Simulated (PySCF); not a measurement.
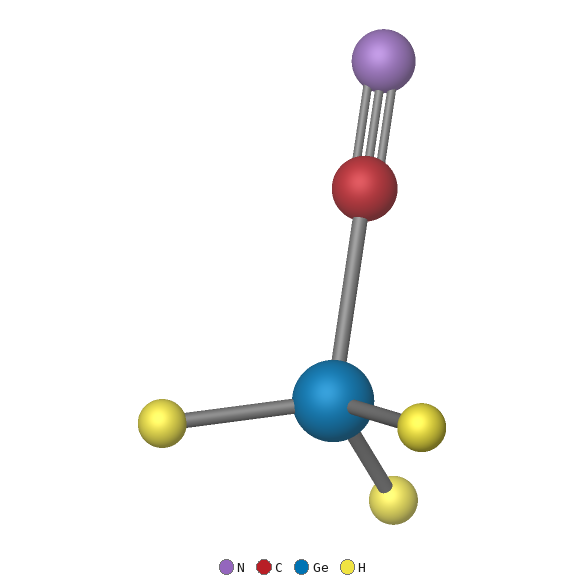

Computed geometry: GFN2-xTB optimisation. No frequency run is at hand to confirm it as a minimum. Properties computed with PBE0/pcSseg-1, gas phase (PySCF 2.14.0).

Estimate the LUMO energy (Kohn–Sham orbital).

−0.16 eV.

Give the dipole moment at this level.

3.85 D.

Give the HOMO energy (Kohn–Sham orbital) at this level.

−9.79 eV.

The geometry is semi-empirical. Around Ge such bond lengths and angles can be off by a tenth of an ångström or more and by several degrees, and values that hang on the shape move with them.

Run time: the PBE0/pcSseg-1 NMR shielding run behind this (6 atoms in its input) took 5 s of wall time on one thread (processor not recorded).
